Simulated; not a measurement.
In doubt: masses and optical values from hybrid runs of this build are listed as unsure (in some of the runs), which bears on the screening that GW takes from such a start.

Two G0W0 runs on P (puckered monolayer).

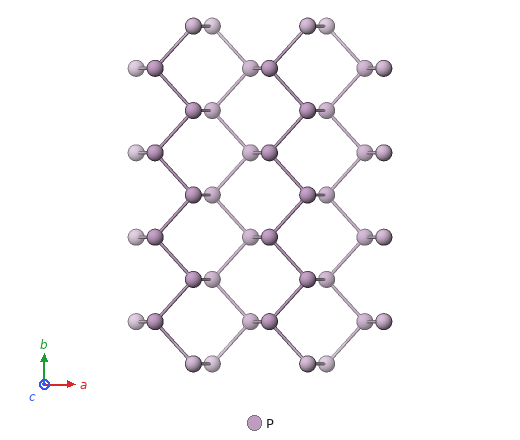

The structure (phosphorus pink). 2×3×1 cells are drawn. Some periodic images of atoms are drawn too.

The cell holds 4 atoms: 4 P. Its edges and angles: a = 4.444 Å, b = 3.283 Å, c = 27.400 Å, α = 90.0°, β = 90.0°, γ = 90.0°. Vacuum lies along c.

```xyz
4
Lattice="4.4444 0.0000 0.0000 0.0000 3.2827 0.0000 0.0000 0.0000 27.4000" Properties=species:S:1:pos:R:3
P     0.3683    0.0000   14.7564
P     1.8539    1.6413   14.7564
P     2.5905    1.6413   12.6436
P     4.0760    0.0000   12.6436
```

The structure was relaxed with PBEsol. The runs that relaxed it are not among those shown. PAW set soft_2, made with PBE.

The first (start PBEsol, 4×4×1 mesh, 486 empty bands, screening to 66 eV; 1 × NVIDIA H100 80GB HBM3 (shared by 6 runs) with 2 threads of AMD EPYC 7R13 (Zen 3), shared host) gave, on its mesh: starting gap 0.71 eV, G0W0 gap 1.29 eV, mean of 1 + 4πα/V (set by the cell height) 4.65, 12 s.

The second changes start from PBEsol to HSE06 and mesh from 4×4×1 to 6×8×1. What does it give?

It gave: starting gap 1.41 eV, G0W0 gap 2.06 eV, mean of 1 + 4πα/V (set by the cell height) 2.32, 3.1 min. The G0W0 gap moves by +0.77 eV, +0.71 eV from the start and +0.06 eV from the correction. Σc changes by −0.21 eV at the valence top and +0.38 eV at the conduction bottom, and Σx − Vxc between them by −0.54 eV.

Limits: not at the basis limit; coarse mesh for a sheet.

[Paths, hosts, dates, memory and timing lines, banners, echoed tables and standing remarks are left out of the program output.]

[Logs are printed without paths, hosts, clocks, repeated set-up lines and the standing remarks that a program may print on its own settings, such as how far it seeks lower states.]

[Runs of the session that timed out or met a known fault of the program may be left out.]

[Cells called generated may have been cut or substituted from an entry of the Crystallography Open Database or the Materials Project.]

[Hosts, paths, dates, database ids (printed as entryN), source tags and the programs' standing remarks are cut or masked in the printed files.]
